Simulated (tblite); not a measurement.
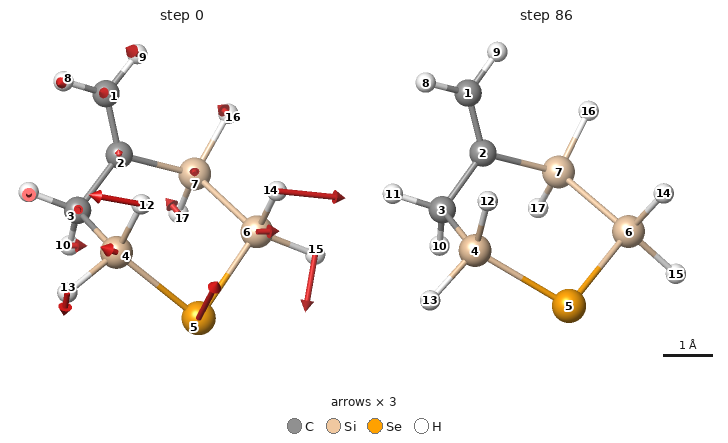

The structure of C3H10SeSi3 before (left) and after (right) a relaxation, at one scale. The red arrows give the displacements, magnified 3 times.

The picture is a ball-and-stick view, seen at a tilt.

Theory: GFN2-xTB geometry optimisation, gas phase in tblite. 

**Summarise the run.**

Over 86 geometry steps the energy falls by 0.299 eV. H14 moves most after the best rigid fit: 0.51 Å. By element the largest moves are H 0.51 Å, Se 0.48 Å, Si 0.17 Å, C 0.08 Å. Some distances before and after: Si6–Si7 2.226 → 2.328 Å, C3–Si4 1.859 → 1.915 Å, C2–Si7 1.854 → 1.894 Å, Se5–Si6 2.283 → 2.322 Å. Bond angles that change, for instance: Si4–Se5–Si6 92.0° → 102.4°, Se5–Si6–H15 110.3° → 101.5°, Si7–Si6–H15 109.7° → 117.7°.

Time and hardware: the GFN2-xTB geometry optimisation behind this (17 atoms in its input) took 1.5 s of wall time on one thread of Arm Neoverse N1, with a peak memory of 0.18 GiB. The host was shared with other jobs, which can slow a run.
